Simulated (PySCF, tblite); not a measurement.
**C9H16P+: infrared bands and NMR shifts in gas and solvents**

Aim: compute the infrared bands and NMR shifts of C9H16P+ (`CCC1=C[PH2+]C=C1C(C)C`), and see what a dielectric continuum does where one was used.

The runs use tblite 0.8.0 and PySCF 2.14.0, with density-fitted response routines of our own; the level of theory stands in each step. All values are computed, except where a source is named. Atoms count from 0, in the outputs and in this text.

## 1. The molecule as given

26 atoms, charge 1, multiplicity 1; geometry from: force field or distance geometry start.

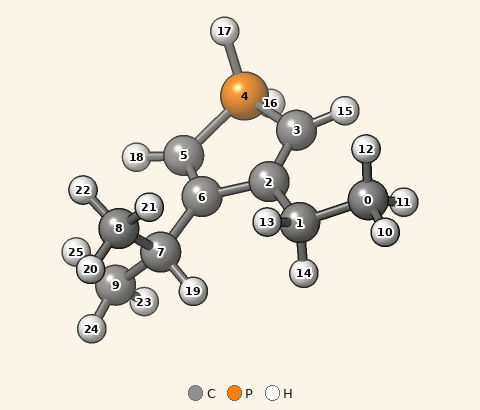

The starting geometry (carbon grey, phosphorus orange, hydrogen white), atoms numbered; sticks join atoms by distance.

## 2. Relaxing the molecule with GFN2-xTB

What the job is given:

```
{"job": {"kind": "relax", "xc": "GFN2-xTB", "basis": "xTB"}, "charge": 1, "multiplicity": 1}
C      2.947800    -1.465800    -0.525400
C      1.430200    -1.206600    -0.497500
C      1.013000     0.171800    -0.081700
C      1.814400     1.224800     0.181100
P      0.929000     2.678600     0.616700
C     -0.596000     1.820100     0.394100
C     -0.418100     0.532200     0.041800
C     -1.524200    -0.463600    -0.208600
C     -1.882600    -1.223900     1.073500
C     -2.799400     0.160600    -0.807300
H      3.134700    -2.501100    -0.819200
H      3.431300    -0.814400    -1.249800
H      3.389300    -1.299700     0.468200
H      0.999600    -1.939400     0.201700
H      1.033400    -1.421500    -1.483900
H      2.892200     1.175000     0.165000
H      1.110400     3.720200    -0.327100
H      1.145900     3.082400     1.942200
H     -1.557200     2.286700     0.552200
H     -1.183400    -1.199600    -0.947000
H     -2.651900    -1.977000     0.878800
H     -1.016000    -1.724800     1.498700
H     -2.278400    -0.534100     1.848500
H     -2.565900     0.728300    -1.715600
H     -3.511100    -0.613100    -1.089500
H     -3.307900     0.826300    -0.096400
```

Run with:

```bash
$ OMP_NUM_THREADS=1 python probes_run.py task.json out
```

This one command runs all jobs of the session in turn.

Standard output:

```text
step      E/eV     max force
  0    -802.39156    1.485
  1    -802.46409    0.639
  2    -802.50315    0.657
  3    -802.54580    0.531
  4    -802.56349    0.257
  5    -802.56939    0.141
  6    -802.57155    0.109
  7    -802.57307    0.072
  8    -802.57460    0.083
  9    -802.57624    0.078
 10    -802.57770    0.085
 11    -802.57879    0.060
 12    -802.57952    0.048
 13    -802.58003    0.043
 14    -802.58047    0.047
 15    -802.58090    0.055
 16    -802.58128    0.049
 17    -802.58158    0.030
 18    -802.58183    0.037
 19    -802.58210    0.034
 20    -802.58234    0.032
 21    -802.58253    0.025
 22    -802.58267    0.023
 23    -802.58280    0.023
 24    -802.58293    0.027
 25    -802.58305    0.024
 26    -802.58318    0.023
 27    -802.58335    0.028
 28    -802.58358    0.036
 29    -802.58381    0.035
 30    -802.58397    0.023
 31    -802.58408    0.022
 32    -802.58416    0.018
 33    -802.58423    0.020
 34    -802.58430    0.014
 35    -802.58435    0.013
 36    -802.58441    0.020
 37    -802.58448    0.021
 38    -802.58454    0.016
 39    -802.58460    0.018
 40    -802.58467    0.022
 41    -802.58476    0.026
 42    -802.58487    0.025
 43    -802.58495    0.017
 44    -802.58500    0.017
 45    -802.58504    0.017
 46    -802.58508    0.019
 47    -802.58512    0.012
 48    -802.58515    0.012
 49    -802.58518    0.011
 50    -802.58520    0.013
 51    -802.58523    0.011
 52    -802.58525    0.009
```

Along the way: (not every step is listed)

```
step  energy from step 0 (eV)  largest force (eV/Å)
   0                   0.0000                1.4849
   1                  -0.0725                0.6388
   2                  -0.1116                0.6573
   3                  -0.1542                0.5310
   4                  -0.1719                0.2572
   5                  -0.1778                0.1408
   6                  -0.1800                0.1094
   7                  -0.1815                0.0718
   8                  -0.1830                0.0834
  11                  -0.1872                0.0602
  14                  -0.1889                0.0474
  17                  -0.1900                0.0297
  20                  -0.1908                0.0318
  23                  -0.1912                0.0232
  26                  -0.1916                0.0226
  29                  -0.1922                0.0345
  32                  -0.1926                0.0185
  35                  -0.1928                0.0135
  38                  -0.1930                0.0164
  41                  -0.1932                0.0256
  44                  -0.1934                0.0166
  47                  -0.1936                0.0122
  48                  -0.1936                0.0117
  49                  -0.1936                0.0110
  50                  -0.1936                0.0132
  51                  -0.1937                0.0112
  52                  -0.1937                0.0085
```

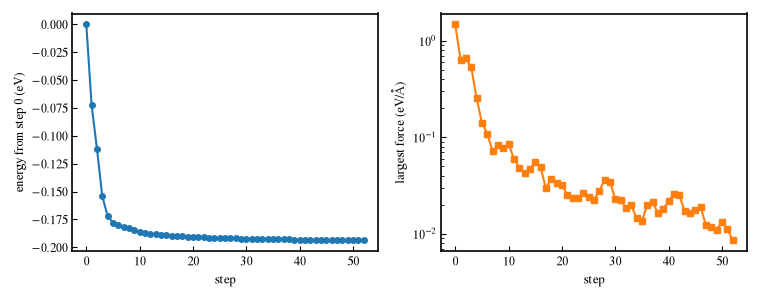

Energy and largest force along the relaxation.

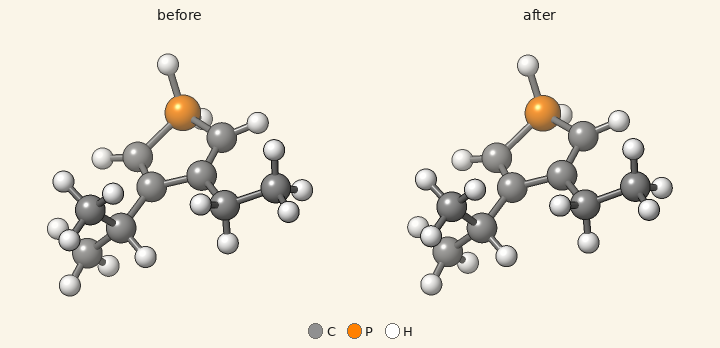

Before and after, at one scale.

Distances of close pairs at the start and the end, largest changes first:

```
  bond  before (Å)  after (Å)  change (Å)
P4–H16       1.417      1.376      -0.041
P4–H17       1.403      1.376      -0.026
C8–H22       1.110      1.087      -0.023
 C0–C1       1.540      1.523      -0.017
 C6–C7       1.509      1.493      -0.016
 C3–P4       1.757      1.773      +0.016
 C1–C2       1.499      1.484      -0.015
C0–H12       1.100      1.087      -0.013
```

The end geometry stands in the next job.

## 3. Infrared spectrum with GFN2-xTB

What the job is given:

```
{"job": {"kind": "ir", "xc": "GFN2-xTB", "basis": "xTB"}, "charge": 1, "multiplicity": 1}
C      2.928505    -1.442364    -0.516919
C      1.423044    -1.211471    -0.511003
C      1.001293     0.149656    -0.097135
C      1.852143     1.159194     0.207791
P      0.909537     2.605431     0.611948
C     -0.653672     1.805681     0.359155
C     -0.438146     0.518395    -0.002066
C     -1.528229    -0.474286    -0.238224
C     -1.840869    -1.177628     1.094006
C     -2.799442     0.161222    -0.801185
H      3.136274    -2.467058    -0.811005
H      3.422533    -0.782742    -1.225793
H      3.351813    -1.284283     0.471693
H      0.944986    -1.940289     0.150418
H      1.027292    -1.396566    -1.515070
H      2.925919     1.116889     0.201624
H      1.138852     3.678169    -0.218372
H      1.104152     3.076281     1.890268
H     -1.608450     2.283561     0.484517
H     -1.173550    -1.226326    -0.948094
H     -2.592091    -1.943592     0.925715
H     -0.957531    -1.647275     1.518606
H     -2.231451    -0.462682     1.813820
H     -2.575701     0.770764    -1.673151
H     -3.489665    -0.622176    -1.100918
H     -3.298594     0.776108    -0.057349
```

Standard output:

```text
mode    cm-1     km/mol
  1      56.1      0.31
  2      87.0      0.10
  3      99.9      0.62
  4     159.8      0.69
  5     172.6      9.00
  6     198.0      1.49
  7     233.4      2.35
  8     249.4      0.34
  9     252.8      2.42
 10     280.7      0.83
 11     301.7      0.30
 12     385.9      1.12
 13     423.4      2.09
 14     482.9      0.19
 15     498.3     27.35
 16     543.7      2.34
 17     557.4      5.47
 18     615.6      0.43
 19     675.9      0.41
 20     689.2      2.52
 21     738.2      0.06
 22     743.0     27.57
 23     746.9     27.08
 24     802.7     29.12
 25     862.7      4.22
 26     893.2     14.07
 27     928.3      1.88
 28     947.2      3.55
 29     982.8      4.88
 30    1001.0     27.72
 31    1004.9     72.04
 32    1050.0      1.61
 33    1053.7      0.50
 34    1088.4      0.02
 35    1106.2      3.22
 36    1112.6      0.87
 37    1123.6      8.43
 38    1131.7     10.07
 39    1170.6      5.34
 40    1213.9      0.47
 41    1232.6      8.46
 42    1261.3     10.08
 43    1321.1      4.30
 44    1347.1     15.54
 45    1403.4      8.64
 46    1409.5     33.74
 47    1420.4      8.38
 48    1422.4     14.25
 49    1480.2      6.04
 50    1483.2      5.63
 51    1492.8      3.69
 52    1495.4      3.75
 53    1497.5     10.69
 54    1501.4     12.64
 55    1526.1    114.60
 56    1568.5     15.84
 57    2405.8     41.26
 58    2429.3     36.27
 59    2938.6      2.06
 60    2959.7      9.55
 61    2962.8      1.62
 62    3044.3     16.55
 63    3046.7      7.77
 64    3047.7     12.81
 65    3048.8     12.65
 66    3049.5     17.76
 67    3051.2     38.04
 68    3060.5      3.58
 69    3064.2     13.52
 70    3066.7      7.27
 71    3122.5      6.68
 72    3126.8     10.71
```

Which atoms move in the most intense modes:

```
cm⁻¹  km/mol                                   atoms
 803    29.1  H13 19 %, H14 19 %, H12 13 %, H11 13 %
1001    27.7    H10 19 %, C0 13 %, H15 11 %, C2 11 %
1005    72.0                      H16 32 %, H17 32 %
1410    33.7                      H14 29 %, H13 28 %
1526   114.6      C6 31 %, C2 23 %, C5 20 %, C3 14 %
2406    41.3                      H17 55 %, H16 42 %
2429    36.3                      H16 54 %, H17 42 %
3051    38.0                      H25 55 %, H22 27 %
```

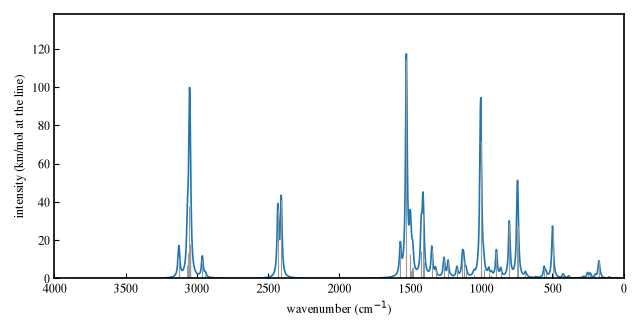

The infrared spectrum from these modes, unscaled. Lines are broadened to a width of 14 cm⁻¹ (Lorentzian).

## 4. Relaxing the molecule at PBE0-D3(BJ)/def2-SVP

What the job is given:

```
{"job": {"xc": "PBE0", "basis": "def2-SVP", "d3": "d3bj", "grid": 1, "shake": 0.01, "kind": "geom"}, "charge": 1, "multiplicity": 1}
C      2.948910    -1.467920    -0.512740
C      1.417370    -1.216000    -0.513160
C      0.981090     0.147340    -0.105790
C      1.885370     1.161450     0.204260
P      0.906720     2.598750     0.601400
C     -0.657580     1.810500     0.356770
C     -0.428570     0.516400    -0.001820
C     -1.512770    -0.468830    -0.243280
C     -1.842700    -1.172220     1.113360
C     -2.802140     0.158790    -0.791160
H      3.127410    -2.469980    -0.802180
H      3.428340    -0.781830    -1.219090
H      3.323530    -1.274070     0.462100
H      0.928300    -1.937520     0.157420
H      1.022840    -1.407330    -1.514810
H      2.925390     1.130940     0.209100
H      1.140790     3.689290    -0.220430
H      1.094890     3.082120     1.896090
H     -1.610600     2.275730     0.486810
H     -1.198490    -1.219420    -0.943180
H     -2.608480    -1.942980     0.916070
H     -0.949960    -1.667620     1.509460
H     -2.224360    -0.451120     1.792240
H     -2.580680     0.774040    -1.679240
H     -3.473760    -0.634090    -1.097370
H     -3.309080     0.790170    -0.057570
```

Standard output:

```text
step   0  E = -692.76824682  max force = 0.064177
step   1  E = -692.77909304  max force = 0.013982
step   2  E = -692.77999893  max force = 0.003333
step   3  E = -692.78015882  max force = 0.002775
step   4  E = -692.78028517  max force = 0.002372
step   5  E = -692.78034823  max force = 0.001459
step   6  E = -692.78037589  max force = 0.000972
step   7  E = -692.78038754  max force = 0.000508
step   8  E = -692.78039038  max force = 0.000128
optimisation converged
```

Wall time 5.1 min (1 thread of Arm Neoverse V1, shared host); peak memory 0.97 GiB.

Along the way:

```
step  energy from step 0 (eV)  largest force component (eV/Å)
   0                   0.0000                          3.3001
   1                  -0.2951                          0.7190
   2                  -0.3198                          0.1714
   3                  -0.3241                          0.1427
   4                  -0.3276                          0.1220
   5                  -0.3293                          0.0750
   6                  -0.3300                          0.0500
   7                  -0.3304                          0.0261
   8                  -0.3304                          0.0066
```

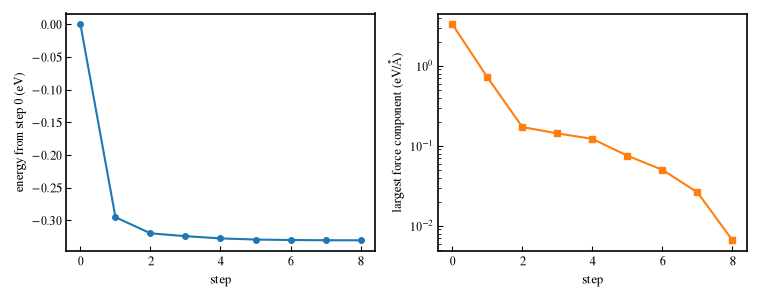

Energy and force, step by step.

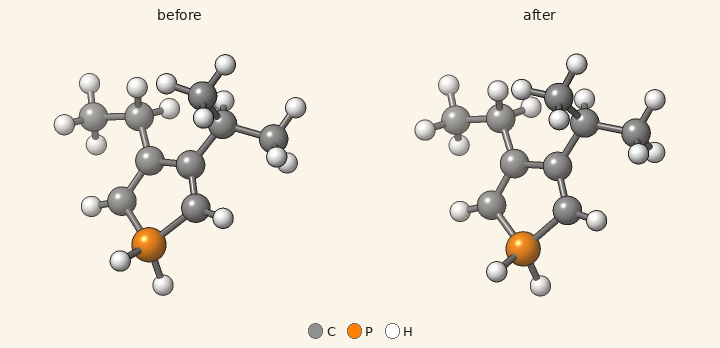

Before and after, at one scale.

Close pairs (by a distance rule), those that changed most:

```
  bond  before (Å)  after (Å)  change (Å)
 C2–C6       1.461      1.512      +0.051
C3–H15       1.040      1.089      +0.048
C0–H10       1.058      1.098      +0.040
C8–H22       1.061      1.100      +0.039
 C2–C3       1.394      1.355      -0.038
C0–H12       1.062      1.100      +0.038
 C0–C1       1.552      1.516      -0.036
C7–H19       1.073      1.103      +0.030
```

The final coordinates are the input of the step that follows.

```
                         at the end point                value
  point group (found at 0.08 Å tolerance)                   C1
rotational constants (GHz, main isotopes)  1.233, 0.978, 0.607
```

## 5. Nuclear shieldings: PBE0/pcSseg-1

What the job is given:

```
{"job": {"kind": "nmr", "xc": "PBE0", "basis": "pcSseg-1"}, "charge": 1, "multiplicity": 1}
C      2.951386    -1.403079    -0.426050
C      1.450119    -1.190363    -0.429756
C      0.989543     0.197344    -0.140763
C      1.820657     1.253399     0.034339
P      0.810143     2.691628     0.243725
C     -0.744003     1.855151     0.107416
C     -0.481634     0.537484    -0.070187
C     -1.535101    -0.528421    -0.133532
C     -1.672537    -1.179924     1.252815
C     -2.879553    -0.018843    -0.636203
H      3.184569    -2.454875    -0.638577
H      3.451195    -0.795424    -1.195471
H      3.392795    -1.158385     0.551839
H      0.958743    -1.870122     0.287572
H      1.023155    -1.472387    -1.410332
H      2.909177     1.240798     0.010410
H      1.029050     3.680467    -0.741241
H      0.990669     3.362383     1.473836
H     -1.724435     2.323652     0.181591
H     -1.171803    -1.299368    -0.833742
H     -2.377288    -2.021831     1.195903
H     -0.719687    -1.566056     1.642764
H     -2.065591    -0.453422     1.979666
H     -2.789053     0.484298    -1.609982
H     -3.576035    -0.860610    -0.754741
H     -3.341599     0.680405     0.078098
```

Level: GIAO PBE0/pcSseg-1 NMR shielding, non-relativistic, gas phase.

Standard output:

```text
coarse grid: 21320 points
cycle   1  E = -692.9121781773  dE =  1.479e+00  |g| = 5.042e-01  |ddm| = 4.626e+00
cycle   2  E = -692.9025955026  dE =  9.583e-03  |g| = 5.462e-01  |ddm| = 1.195e+00
cycle   3  E = -692.9823295927  dE = -7.973e-02  |g| = 6.150e-02  |ddm| = 6.270e-01
cycle   4  E = -692.9826402593  dE = -3.107e-04  |g| = 5.179e-02  |ddm| = 1.127e-01
cycle   5  E = -692.9832944755  dE = -6.542e-04  |g| = 9.809e-03  |ddm| = 5.705e-02
cycle   6  E = -692.9833195129  dE = -2.504e-05  |g| = 2.617e-03  |ddm| = 1.293e-02
cycle   7  E = -692.9833210203  dE = -1.507e-06  |g| = 6.814e-04  |ddm| = 2.671e-03
final grid: 198752 points
cycle   8  E = -693.0465415954  dE = -7.984e-05  |g| = 1.056e-02  |ddm| = 6.212e-02
cycle   9  E = -693.0465265731  dE =  1.502e-05  |g| = 1.283e-02  |ddm| = 2.304e-02
cycle  10  E = -693.0465701169  dE = -4.354e-05  |g| = 2.303e-03  |ddm| = 1.481e-02
cycle  11  E = -693.0465714632  dE = -1.346e-06  |g| = 4.017e-04  |ddm| = 2.596e-03
cycle  12  E = -693.0465715015  dE = -3.825e-08  |g| = 8.048e-05  |ddm| = 4.424e-04
cycle  13  E = -693.0465715025  dE = -1.057e-09  |g| = 4.669e-05  |ddm| = 1.226e-04
cycle  14  E = -693.0465715031  dE = -5.350e-10  |g| = 1.065e-05  |ddm| = 5.137e-05
converged SCF energy = -693.0465715031

GIAO shielding tensors (ppm)
atom      isotropic    diamagn.    paramagn.     s11        s22        s33       span
  0 C      173.706     245.645     -71.939    168.135    169.461    183.521     15.386
  1 C      153.613     248.259     -94.646    138.437    158.795    163.605     25.168
  2 C       -7.970     266.662    -274.632   -140.180     -4.481    120.752    260.933
  3 C       84.532     263.009    -178.477     -9.989    108.839    154.747    164.736
  4 P      366.703     969.637    -602.935    273.962    359.836    466.310    192.349
  5 C       85.458     262.603    -177.145     -9.513    110.299    155.587    165.100
  6 C      -13.914     267.023    -280.937   -153.975     -7.066    119.299    273.274
  7 C      148.843     245.533     -96.691    130.352    155.952    160.224     29.872
  8 C      158.033     248.531     -90.498    140.466    150.530    183.103     42.637
  9 C      163.488     247.018     -83.531    149.713    155.837    184.913     35.199
 10 H       29.329      25.696       3.633     23.987     26.949     37.051     13.064
 11 H       29.788      28.766       1.022     25.465     27.849     36.051     10.585
 12 H       29.851      29.031       0.820     25.822     27.735     35.996     10.174
 13 H       28.335      32.609      -4.275     21.647     29.189     34.168     12.521
 14 H       28.551      31.847      -3.295     22.609     29.578     33.467     10.857
 15 H       25.243      33.451      -8.208     21.083     26.153     28.494      7.411
 16 H       24.473      26.512      -2.038     20.544     21.188     31.689     11.145
 17 H       24.468      26.659      -2.191     20.679     21.163     31.561     10.883
 18 H       25.215      34.059      -8.844     20.976     25.749     28.921      7.944
 19 H       28.411      34.325      -5.914     23.181     28.426     33.627     10.446
 20 H       29.407      29.345       0.061     25.287     26.447     36.486     11.199
 21 H       29.953      32.122      -2.168     24.621     30.104     35.135     10.515
 22 H       30.427      31.275      -0.847     26.819     28.722     35.741      8.923
 23 H       29.893      30.129      -0.236     25.748     27.270     36.662     10.915
 24 H       29.486      27.880       1.606     24.746     27.099     36.614     11.868
 25 H       29.838      30.641      -0.804     26.176     28.426     34.910      8.734
```

It took 91 s on 1 thread of Arm Neoverse V1, shared host; peak memory 1.3 GiB.

Shifts follow as δ = σ(reference) − σ, with reference shieldings (ppm) from runs at the same level and on the same kind of geometry: 1H TMS 31.27, 13C TMS 184.4, 31P H3PO4 310.1. The references are single molecules in the gas phase, so shifts against H2O, NH3, PH3, H3PO4 or CFCl3 are not on the usual liquid scales and can be off by tens of ppm. Atoms listed in one row are averaged.

```
                       atoms                                                   environment  σ (ppm)  δ (ppm)
                          C6                               fully substituted alkene carbon    -13.9    198.3
                          C2                               fully substituted alkene carbon     -8.0    192.4
                          C3                                                     alkene CH     84.5     99.9
                          C5                                                     alkene CH     85.5     99.0
                          C7                                                allylic sp3 CH    148.8     35.6
                          C1                                               allylic sp3 CH2    153.6     30.8
                      C8, C9                                                 methyl carbon    160.8     23.6
                          C0                                                 methyl carbon    173.7     10.7
                    H16, H17  hydrogen on a phosphorus bonded to 2 C, in a 5-membered ring    24.47     6.80
                         H18                                      hydrogen on an alkene CH    25.22     6.05
                         H15                                      hydrogen on an alkene CH    25.24     6.02
                         H19                                 hydrogen on an allylic sp3 CH    28.41     2.86
                    H13, H14                                hydrogen on an allylic sp3 CH2    28.44     2.82
               H10, H11, H12                                   hydrogen on a methyl carbon    29.66     1.61
H20, H21, H22, H23, H24, H25                                   hydrogen on a methyl carbon    29.83     1.43
                          P4           phosphorus bonded to 2 C, 2 H, in a 5-membered ring    366.7    -56.6
```

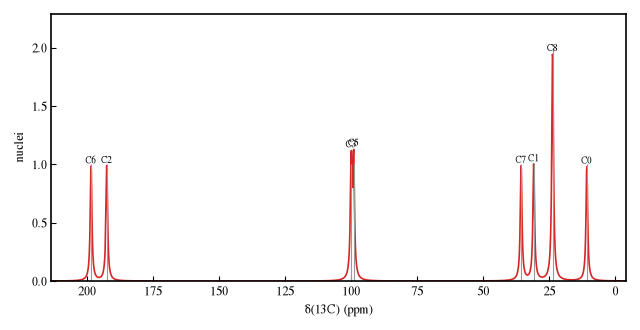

13C lines at the computed shifts, without couplings. Lines are broadened to a width of 0.75 ppm (Lorentzian).

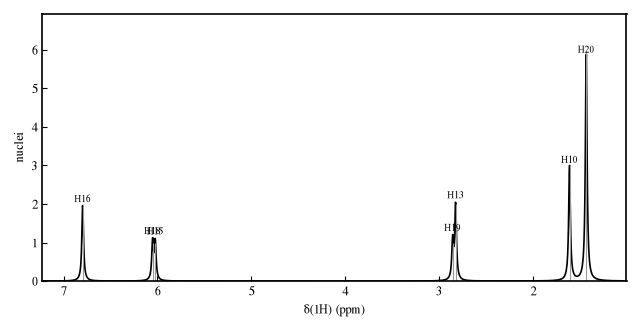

1H lines at the computed shifts, without couplings. Lines are broadened to a width of 0.02 ppm (Lorentzian).

Charges from the same density, by scheme (e):

```
 atoms  Mulliken    IAO  Hirshfeld  ESP fit
    C0     -0.27  -0.42      -0.10    -0.39
    C1     -0.20  -0.26      -0.05     0.02
    C2     -0.13   0.08       0.06     0.16
    C3     -0.35  -0.43      -0.09    -0.44
    P4      0.66   0.94       0.45     0.58
    C5     -0.36  -0.43      -0.09    -0.40
    C6     -0.06   0.08       0.06    -0.01
    C7     -0.33  -0.11      -0.01     0.37
C8, C9     -0.21  -0.41      -0.10    -0.57
```

IAO charges:

C0 -0.42; C1 -0.26; C2 0.08; C3 -0.43; P4 0.94; C5 -0.43; C6 0.08; C7 -0.11; C8 -0.40; C9 -0.41; H10 0.17; H11 0.15; H12 0.15; H13 0.17; H14 0.17; H15 0.20; H16 0.05; H17 0.05; H18 0.20; H19 0.15; H20 0.16; H21 0.14; H22 0.15; H23 0.15; H24 0.16; H25 0.14

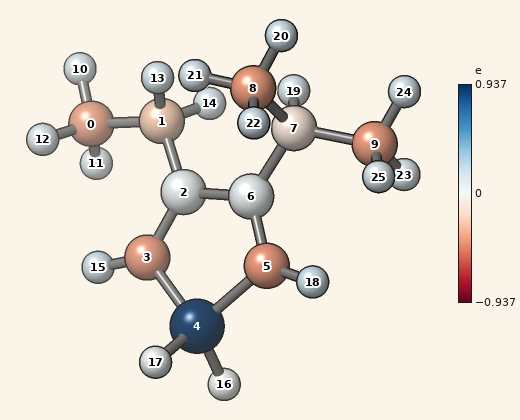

IAO charges, as colours on the atoms.

Mayer bond orders: C0–C1 1.09, C1–C2 1.05, C2–C3 1.74, C3–P4 1.01, P4–C5 1.01, C5–C6 1.75, C6–C7 1.01, C7–C8 1.00, C7–C9 1.06, C6–C2 0.98.

Ring of atoms C2, C3, P4, C5, C6: NICS(0) -0.7, NICS(1) -3.3, NICS(1)zz -0.5 ppm (means of both faces).

The fields below are evaluated on a grid from the run's orbitals.

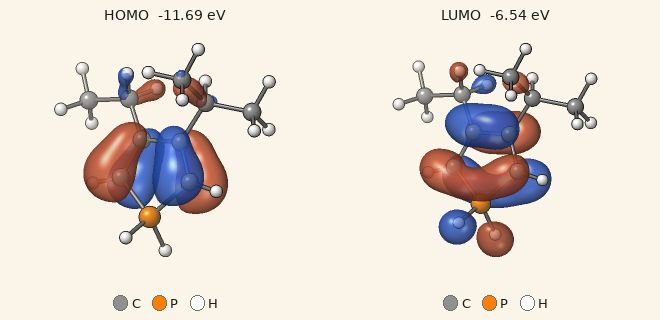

PBE0/pcSseg-1 orbitals near the gap, drawn at the value that encloses 70 % of each; the two colours are the two signs.

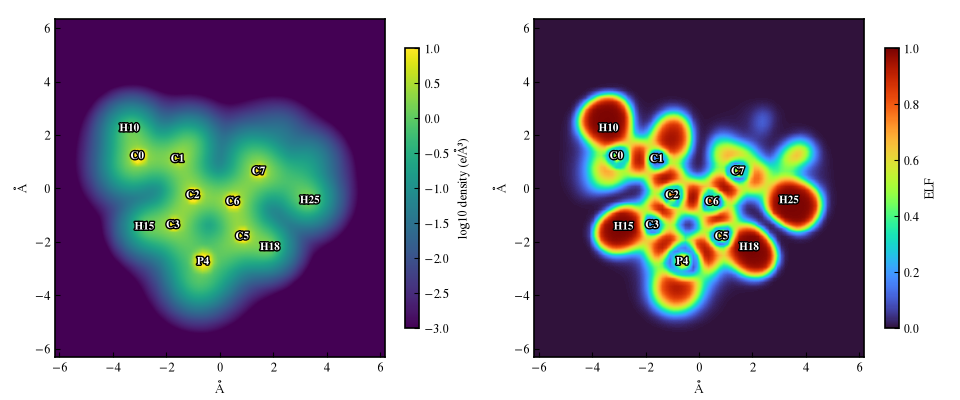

Density (left) and ELF (right) in a plane through or near 12 of the atoms.

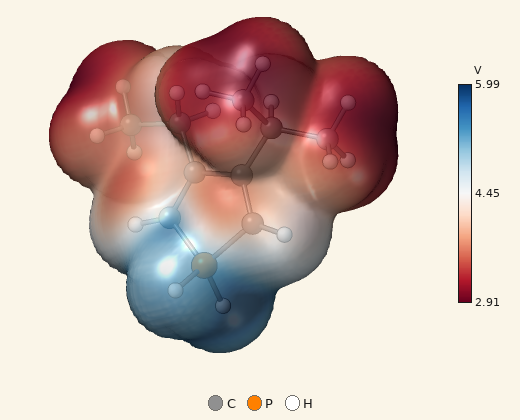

The potential that a unit positive charge feels on the 0.002 e/bohr³ surface, from 2.91 to 5.99 V.

(Continued in part 2 of 2.)
